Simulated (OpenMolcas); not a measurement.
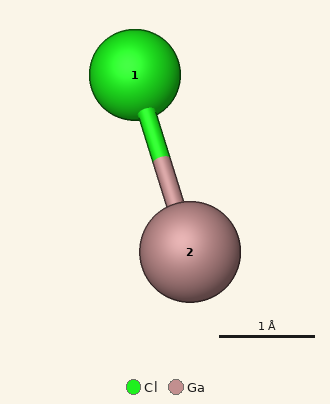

Fig. 1: The starting structure (ball-and-stick view, seen at an oblique angle; atoms are numbered from 1 in the order of the input). Sticks mark near contacts.

**GaCl: geometry relaxation (part 1 of 3)**

- system: GaCl, SMILES [Cl][Ga]
- method: CASSCF/ANO-R1, sfX2C (OpenMolcas 26.06)

The geometry comes from this level: PBE0-D4/def2-TZVP.

## The program's output
```
--- Start Module: gateway ---

                                              &GATEWAY

                       available to each process: 1.9 GB of memory, 1 thread

++    Symmetry information:
      ---------------------

                    Character Table for C1

                             E
                    a        1  x, y, xy, Rz, z, xz, Ry, yz, Rx, I
--

++    Basis set information:
      ----------------------

      Basis set label: CL.ANO-R...4S3P1D.

      Electronic valence basis set:
      ------------------
      Associated Effective Charge  17.000000 au
      Associated Actual Charge     17.000000 au
      Nuclear Model: Finite nucleus - Gaussian distribution
        Gaussian exponent, Xi/bohr**(-2):  3.84638E+08

      Shell  nPrim  nBasis  Cartesian Spherical Contaminant
         s      17       4        X
         p      11       3        X
         d       7       1                 X

      Basis set label: GA.ANO-R...5S4P3D1F.

      Electronic valence basis set:
      ------------------
      Associated Effective Charge  31.000000 au
      Associated Actual Charge     31.000000 au
      Nuclear Model: Finite nucleus - Gaussian distribution
        Gaussian exponent, Xi/bohr**(-2):  2.62670E+08

      Shell  nPrim  nBasis  Cartesian Spherical Contaminant
         s      20       5        X
         p      15       4        X
         d       9       3                 X
         f       6       1                 X
--

++    Molecular structure info:
      -------------------------

                    ************************************************
                    **** Cartesian Coordinates / bohr, angstrom ****
                    ************************************************

     Center  Label                x              y              z                     x              y              z
        1      CL1              0.000000       0.000000      -0.044522              0.000000       0.000000      -0.023560
        2      GA2              0.000000       0.000000       4.142582              0.000000       0.000000       2.192160
--

            Nuclear Potential Energy            125.86264959 au

--- Stop Module: gateway /rc=_RC_ALL_IS_WELL_ ---
--- Module gateway spent 2 seconds ---

>>> COPY step2.RasOrb step11.RasOrb

>>> EXPORT MOLCAS_MAXITER = 40

--- Start Module: seward ---

                                              &SEWARD

                       available to each process: 1.9 GB of memory, 1 thread

               SEWARD will generate:
                  Multipole Moment integrals up to order  2
                  Kinetic Energy integrals
                  Nuclear Attraction integrals (finite nuclei - Gaussian type)
                  One-Electron Hamiltonian integrals
                  Velocity integrals
                  Relativistic X2C integrals
                  Orbital angular momentum around (  0.0000   0.0000   2.7333 )
                  Velocity quadrupole around (  0.0000   0.0000   2.7333 )
                  Atomic mean-field integrals
                  RI decomposed two-electron repulsion integrals stored Cholesky style
                   - acCD auxiliary basis
                   - CD Threshold:   1.00E-04

                   Integrals are discarded if absolute value <: 1.00E-14
                   Integral cutoff threshold is set to       <: 1.00E-16

            Nuclear Potential Energy            125.86264959 au

      Basis set specifications :
      Symmetry species         a
      Basis functions           57

--- Stop Module: seward /rc=_RC_ALL_IS_WELL_ ---
--- Module seward spent 1 second ---

--- Start Module: rasscf ---

                                              &RASSCF

                       available to each process: 1.9 GB of memory, 1 thread

      Header of the ONEINT file:
      --------------------------

      OrdInt status: non-squared

      Cartesian coordinates in angstrom:
      -----------------------------------------------------
      No.  Label        X            Y            Z
      -----------------------------------------------------
       1   CL1        0.00000000   0.00000000  -0.02356000
       2   GA2        0.00000000   0.00000000   2.19216000
      -----------------------------------------------------
      Nuclear repulsion energy =  125.86264959

++    Wave function specifications:
      -----------------------------

      Number of closed shell electrons          40
      Number of electrons in active shells       8
      Max number of holes in RAS1 space          0
      Max nr of electrons in RAS3 space          0
      Number of inactive orbitals               20
      Number of active orbitals                  7
      Number of secondary orbitals              30
      Spin quantum number                      0.0
      State symmetry                             1
--

++    Orbital specifications:
      -----------------------

      Symmetry species                           1
                                                 a
      Frozen orbitals                            0
      Inactive orbitals                         20
      Active orbitals                            7
      RAS1 orbitals                              0
      RAS2 orbitals                              7
      RAS3 orbitals                              0
      Secondary orbitals                        30
      Deleted orbitals                           0
      Number of basis functions                 57
--

++    CI expansion specifications:
      ----------------------------

      Number of CSFs                           490
      Number of spin combinations              630
      Number of determinants                  1225
      Number of root(s) required                 1
      Root chosen for geometry opt.              1
      CI root used                               1

      highest root included in the CI            1
      max. size of the explicit Hamiltonian    200
--

++    Optimization specifications:
      ----------------------------

      RASSCF algorithm: LK RI/DF
      Maximum number of macro iterations       200
      Maximum number of SX iterations          100
      Threshold for RASSCF energy            1.000E-08
      Threshold for max MO rotation          1.000E-01
      Threshold for max BLB element          1.000E-04
      Level shift parameter                  5.000E-01
      Make Quasi-Newton update
--

      The MO-coefficients are taken from the file:
      step11.RasOrb
      Title: RASSCF average (pseudo-natural) orbitals

      Total molecular charge    0.00

      ************************************************************************************************************************
      *                                            Wave function control section                                             *
      ************************************************************************************************************************

                                         RASSCF iterations: Energy and convergence statistics
                                         ----------------------------------------------------

          iter iter root      energy       change     param      element    value   shift minimum  type update hh:mm:ss
 Nr of preliminary CI iterations:   3
      Total energies have been shifted. Add                -2000.00 au
        1   1    9    1  -403.28466729    0.00E+00  -1.56E-01*  24  43 1  3.20E-02*  0.10   0.00    SX    NO    0:00:00
        2   3    8    1  -403.29181913   -7.15E-03*  6.10E-02   24  35 1 -9.84E-03*  0.09   0.00    SX    NO    0:00:00
        3   3    7    1  -403.29327789   -1.46E-03* -3.22E-02   16  48 1  3.73E-03*  0.09   0.00    SX    NO    0:00:00
        4   3    7    1  -403.29386690   -5.89E-04* -2.59E-02   17  47 1 -2.55E-03*  0.08   0.00    SX    NO    0:00:00
        5   4    7    1  -403.29420062   -3.34E-04* -9.21E-02   16  48 1  1.89E-03*  0.08   2.50    QN   YES    0:00:00
        6   4    7    1  -403.29478472   -5.84E-04* -3.60E-02   19  49 1 -1.53E-03*  0.07   1.13    QN   YES    0:00:00
        7   4    7    1  -403.29492460   -1.40E-04* -3.91E-02   17  47 1  2.59E-03*  0.07   1.75    QN   YES    0:00:00
        8   4    7    1  -403.29509897   -1.74E-04*  2.72E-02   17  47 1  3.45E-03*  0.07   1.49    QN   YES    0:00:00
        9   4    7    1  -403.29518258   -8.36E-05*  1.32E-02   17  47 1  1.76E-03*  0.08   1.33    QN   YES    0:00:00
       10   3    7    1  -403.29520245   -1.99E-05*  9.37E-03   24  28 1  2.68E-04*  0.08   1.41    QN   YES    0:00:00
       11   3    6    1  -403.29520817   -5.72E-06*  6.14E-03   17  47 1 -3.95E-04*  0.08   1.46    QN   YES    0:00:00
       12   3    6    1  -403.29521008   -1.91E-06*  3.59E-03   17  47 1 -2.64E-04*  0.08   1.48    QN   YES    0:00:00
       13   4    6    1  -403.29521073   -6.43E-07*  1.07E-03   24  45 1  9.94E-05   0.08   1.41    QN   YES    0:00:00
       14   3    5    1  -403.29521086   -1.34E-07*  2.34E-04   24  45 1  3.24E-05   0.08   1.25    QN   YES    0:00:00
       15   3    5    1  -403.29521088   -1.47E-08* -6.67E-05   18  46 1  1.03E-05   0.08   1.21    QN   YES    0:00:00
       16   1    4    1  -403.29521088   -1.45E-09  -6.33E-05   24  45 1 -3.06E-06   0.08   1.14    QN   YES    0:00:00
      Convergence after 16 iterations
       17   1    4    1  -403.29521088   -2.21E-10  -6.33E-05   18  46 1 -2.94E-06   0.08   1.14    QN   YES    0:00:00

      ************************************************************************************************************************
                                                      Wave function printout:
                       occupation of active orbitals, and spin coupling of open shells (u,d: Spin up or down)
      ************************************************************************************************************************

      Note: transformation to natural orbitals
      has been made, which may change the order of the CSFs.

      printout of CI-coefficients larger than  0.05 for root  1
      energy=   -2403.295211
      conf/sym  1111111     Coeff  Weight
             1  2222000  -0.97934 0.95911
             6  2220020   0.14653 0.02147
           185  0222002   0.05562 0.00309
           224  uu22d0d  -0.08225 0.00677

      Natural orbitals and occupation numbers for root  1
      sym 1:   1.980663   1.983522   1.998003   1.954957   0.017760   0.046251   0.018845

      ************************************************************************************************************************
      *                                                    Final results                                                     *
      ************************************************************************************************************************

++    Final optimization conditions:
      ------------------------------

      Average CI energy                           -2403.29521088
      RASSCF energy for state  1                  -2403.29521088
      Super-CI energy                                -0.00000000
      RASSCF energy change                            0.00000000
      Max change in MO coefficients              -7.828E-05
      Max non-diagonal density matrix element    -6.335E-05
      Maximum BLB matrix element                 -2.940E-06
      (orbital pair  18,  46 in symmetry   1)
      Norm of electronic gradient            1.017E-05
--

      Final state energy(ies):
      ------------------------

::    RASSCF root number  1 Total energy:  -2403.29521088
      Von Neumann Entropy (Root   1) =  0.30888

      Mulliken population analysis for root number:  1
      -----------------------------------------------

++    Molecular charges:
      ------------------

      Mulliken charges per centre
      ---------------------------

                CL1     GA2
      Total   17.4351 30.5649

      N-E     -0.4351  0.4351

      Total electronic charge=   48.000000

      Total            charge=   -0.000000
--

      Expectation values of various properties for root number:  1
      -----------------------------------------------------------

++    Molecular properties:
      ---------------------

      Charge (e):
                      =   -0.0000
      Dipole Moment (debye):
      Origin of the operator (angstrom)=    0.0000    0.0000    1.4464
                   X= -1.1425E-10               Y=  7.9722E-10               Z=  2.4584E+00           Total=  2.4584E+00
      Quadrupole Moment (debye*angstrom):
      Origin of the operator (angstrom)=    0.0000    0.0000    1.4464
                  XX= -2.7140E+01              XY= -1.8553E-02              XZ=  7.2122E-11              YY= -2.7528E+01
                  YZ=  7.1298E-10              ZZ= -3.4270E+01
      In traceless form (debye*angstrom)
                  XX=  3.7588E+00              XY= -2.7830E-02              XZ=  1.0818E-10              YY=  3.1768E+00
                  YZ=  1.0695E-09              ZZ= -6.9355E+00
--

      LoProp population analysis for root number:  1
      -----------------------------------------------

++    LoProp analysis:
      ----------------

++    Static properties:
      ------------------

      LoProp Charges per center

                   CL1      GA2
      Nuclear     17.0000  31.0000
      Electronic -17.3445 -30.6555

      Total       -0.3445   0.3445
--

      Natural Bond Order analysis for root number:  1
```

The OpenMolcas run behind this (2 atoms in its input) took 18 s of wall time on one thread of Intel Xeon 6975P-C (Granite Rapids). Command: `pymolcas step11.input > step11.log`. The host was shared, so the time is rough.
